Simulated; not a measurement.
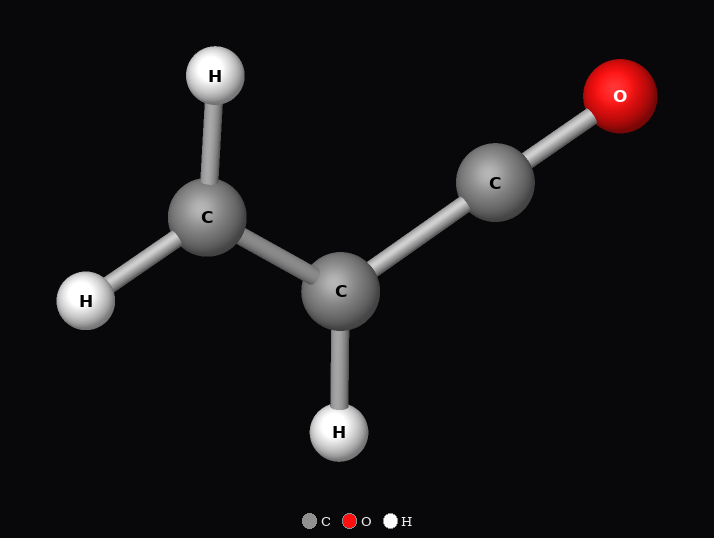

State: charge +1, singlet. The computed structure is the end point of a PBE0-D4/def2-TZVP optimisation. No frequency run is at hand to confirm it as a minimum. Method: RKS PBE0-D4/def2-TZVPP.

**Estimate the dispersion correction.**

−6.5 kJ/mol.

**Give the HOMO energy (Kohn–Sham orbital) at this level.**

−15.77 eV.

**What is the LUMO energy (Kohn–Sham orbital)?**

−9.09 eV.

Time and hardware: the PBE0-D4/def2-TZVPP run behind this (7 atoms in its input) needed 0.9 s on 2 threads of Intel Xeon 6975P-C. The host was shared with other jobs. The program was a development build.
